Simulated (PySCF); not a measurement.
**BP86/def2-TZVP (density fitting) run of SiHSClF2 (SMILES F[Si](F)(S)Cl)**

What is the vertical ionisation energy of SiHSClF2 at BP86/def2-TZVP (density fitting)? Input form: a Python script.

The calculation is run with PySCF 2.14.0.

2 further runs of the same task are left out: 2 set aside as unsound or not needed.

## Step 1: Starting point

SiHSClF2 has 6 atoms, charge 0, and is taken as a singlet. SMILES: `F[Si](F)(S)Cl`. The shape is that of a PBE0-D4/def2-TZVP optimisation. This is one conformer, not always the lowest.

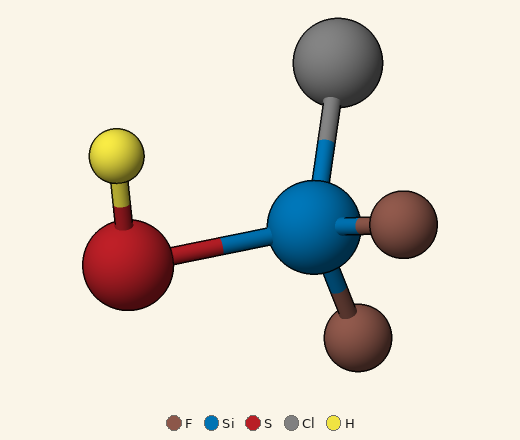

Viewed from a chosen angle; fluorine brown, silicon blue, sulfur red, chlorine grey, hydrogen yellow.

## Step 2: The energy at BP86/def2-TZVP (density fitting)

Contents of input.py:

```python
from pyscf import gto, dft
from pyscf import df

mol = gto.M(
    atom=[
    ('F', (0.963400, -0.052900, 1.442800)),
    ('Si', (0.337800, -0.341700, 0.024100)),
    ('F', (0.460600, -1.889100, -0.244500)),
    ('S', (-1.704700, 0.119100, -0.051300)),
    ('Cl', (1.458000, 0.665600, -1.322100)),
    ('H', (-1.473100, 1.435000, 0.104800)),
],
    spin=0,
    verbose=4,
    basis='def2-tzvp',
    max_memory=1860,
)

calc0 = dft.RKS(mol)
calc0.xc = 'bp86'
calc0 = calc0.density_fit(auxbasis=df.aug_etb(mol, beta=2.0))
calc0.grids.level = 4
calc0.conv_tol = 1e-10
calc0.kernel()
if not calc0.converged:
    calc0 = calc0.newton().run(calc0.mo_coeff, calc0.mo_occ)

energy = calc0.e_tot
print('E(%s) = %.9f' % ('BP86', energy))
```

Command:

```bash
OMP_NUM_THREADS=1 python input.py
```

What it wrote:

```text
PySCF version 2.14.0

[INPUT] num. atoms = 6
[INPUT] num. electrons = 66
[INPUT] charge = 0
[INPUT] spin (= nelec alpha-beta = 2S) = 0
[INPUT] symmetry False subgroup None
[INPUT] Mole.unit = angstrom
[INPUT] Symbol           X                Y                Z      unit          X                Y                Z       unit  Magmom
[INPUT]  1 F      0.963400000000  -0.052900000000   1.442800000000 AA    1.820562148406  -0.099966511989   2.726496852522 Bohr   0.0
[INPUT]  2 Si     0.337800000000  -0.341700000000   0.024100000000 AA    0.638349484878  -0.645719416764   0.045542399602 Bohr   0.0
[INPUT]  3 F      0.460600000000  -1.889100000000  -0.244500000000 AA    0.870407852975  -3.569881621916  -0.462038037456 Bohr   0.0
[INPUT]  4 S     -1.704700000000   0.119100000000  -0.051300000000 AA   -3.221416124546   0.225066381436  -0.096942950190 Bohr   0.0
[INPUT]  5 Cl     1.458000000000   0.665600000000  -1.322100000000 AA    2.755220689616   1.257801708511  -2.498406909287 Bohr   0.0
[INPUT]  6 H     -1.473100000000   1.435000000000   0.104800000000 AA   -2.783755554097   2.711756988751   0.198043297854 Bohr   0.0

[... 87 lines left out ...]
converged SCF energy = -1348.6290820506
E(BP86) = -1348.629082051
```

Run time: 47 s. Hardware: 1 thread of Arm Neoverse V1, shared host; peak memory 0.64 GiB.

## Step 3: The doublet cation at the same level

Contents of job.py:

```python
from pyscf import gto, dft
from pyscf import df

mol = gto.Mole()
mol.atom = '''
F        0.963400      -0.052900       1.442800
Si       0.337800      -0.341700       0.024100
F        0.460600      -1.889100      -0.244500
S       -1.704700       0.119100      -0.051300
Cl       1.458000       0.665600      -1.322100
H       -1.473100       1.435000       0.104800
'''
mol.verbose = 3
mol.max_memory = 1860
mol.spin = 1
mol.charge = 1
mol.basis = 'def2-tzvp'
mol.build()

mf = dft.UKS(mol, xc='bp86')
mf = mf.density_fit(auxbasis=df.aug_etb(mol, beta=2.0))
mf.conv_tol = 1e-10
mf.grids.level = 4
mf.kernel()
if not mf.converged:
    mf = mf.newton().run(mf.mo_coeff, mf.mo_occ)

e_tot = mf.e_tot
print(f'total energy: {e_tot:.8f} hartree')
```

Command:

```bash
OMP_NUM_THREADS=1 python job.py
```

What it wrote:

```text
WARN: HOMO -0.298297307782726 >= LUMO -0.298297307782725

WARN: HOMO -0.435935853101046 >= LUMO -0.435429524116916

SCF not converged.
SCF energy = -1348.24126177653 after 50 cycles  <S^2> = 0.75314186  2S+1 = 2.0031394
converged SCF energy = -1348.24126177987  <S^2> = 0.7531421  2S+1 = 2.0031396
total energy: -1348.24126178 hartree
```

Wall time 2.2 min (1 thread of Arm Neoverse V1, shared host); peak memory 0.83 GiB.

## Step 4: Results

Level: BP86/def2-TZVP (density fitting).

| quantity | value |
| --- | --- |
| singlet SiHSClF2: total energy | -1348.62908 Eh |
| singlet SiHSClF2: dipole moment | 1.50 D |
| singlet SiHSClF2: HOMO energy | -7.20 eV |
| singlet SiHSClF2: LUMO energy | -1.29 eV |
| singlet SiHSClF2: HOMO–LUMO gap | 5.91 eV |
| doublet cation: total energy | -1348.24126 Eh |
| doublet cation: HOMO energy (highest over α and β) | -14.30 eV |
| doublet cation: LUMO energy (lowest over α and β) | -13.76 eV |
| doublet cation: ⟨S²⟩ | 0.753 |
| vertical ionisation energy (to the doublet cation) | 10.553 eV |

What this shows: The vertical ionisation energy comes to 10.55 eV (1018 kJ/mol). The negative HOMO energy of the first species, 7.20 eV, lies 3.35 eV below that difference. Mulliken charges (singlet SiHSClF2) run from -0.24 on F3 to +0.70 on Si2; they depend strongly on the basis. Mulliken charges (doublet cation) run from -0.16 on F3 to +0.68 on Si2; they depend strongly on the basis.
